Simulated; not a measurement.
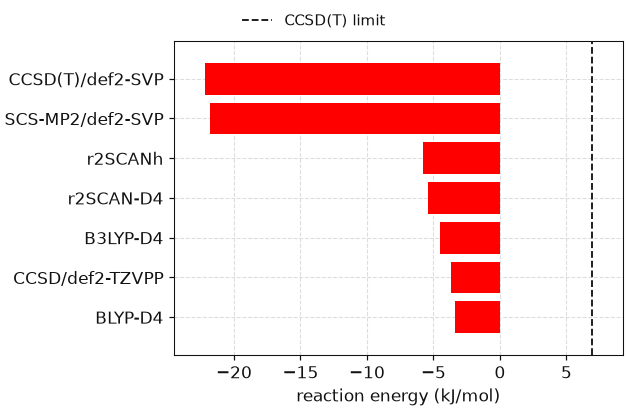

Electronic reaction energy of C₂H₅FOS (FCOCS) + HF (F) → C₂H₄F₂O (FCOCF) + H₂S (S) (SMILES in brackets) at several levels (functionals in def2-TZVPP unless a basis is named), isolated molecules at PBE0-D4 triple-zeta geometries, minima by their frequencies, no zero-point or thermal terms. The line is frozen-core CCSD(T) at the basis limit (MP2 extrapolated from triple and quadruple zeta, plus CCSD(T) less MP2 in a smaller set). No dispersion term is added to r2SCANh. The distance of CCSD(T)/def2-SVP, SCS-MP2/def2-SVP and CCSD/def2-TZVPP to the limit includes basis error. The limit lies 7.4 kJ/mol from CCSD(T)/def2-TZVPP, so the line itself is uncertain by a part of that.

**What range do the values span, the line included?**

From −22.2 kJ/mol (CCSD(T)/def2-SVP) to 6.9 kJ/mol (CCSD(T) limit).

**Give the values.**

```
           level  kJ/mol  less CCSD(T) limit
CCSD(T)/def2-SVP   −22.2               −29.1
SCS-MP2/def2-SVP   −21.8               −28.7
         r2SCANh    −5.8               −12.7
       r2SCAN-D4    −5.4               −12.3
        B3LYP-D4    −4.5               −11.4
 CCSD/def2-TZVPP    −3.7               −10.6
         BLYP-D4    −3.4               −10.3
   CCSD(T) limit     6.9                 0.0
```

Note: one conformer of each flexible molecule.
